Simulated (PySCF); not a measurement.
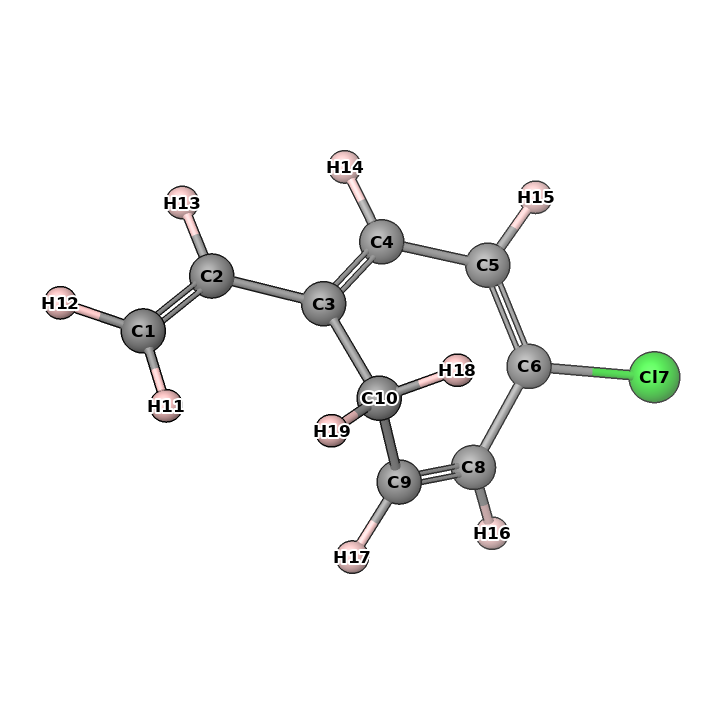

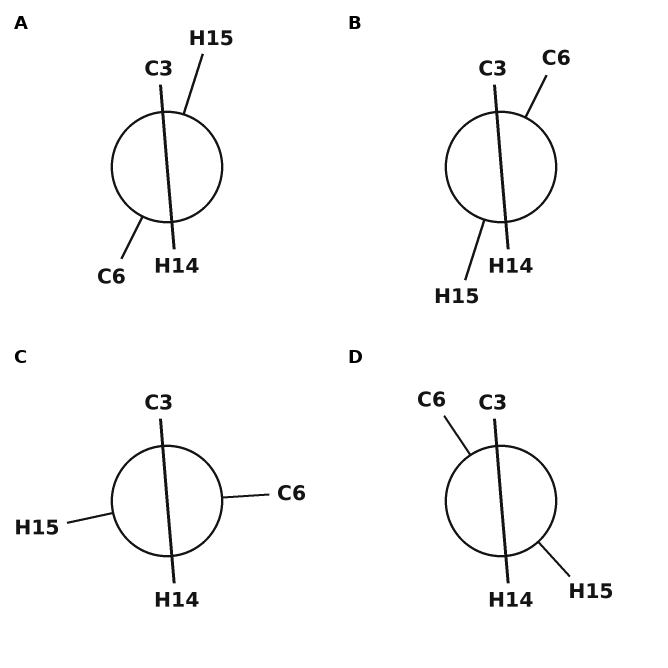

Depth is shown by fading: the farther an atom, the more it takes the colour of the background. Bonds that would overlap in a projection are set slightly apart. The geometry was computed by an optimisation with PBE0-D3(BJ)/def2-SVP. No frequency run is at hand to confirm it as a minimum.

Which Newman projection shows the view along C4–C5, with C4 in front?

Answer. B. The torsion angle C3–C4–C5–C6 is 31°, synclinal (gauche).

Timing: the PBE0-D3(BJ)/def2-SVP geometry optimisation behind this (19 atoms in its input) needed 3.1 min of wall time on one thread (processor not recorded).
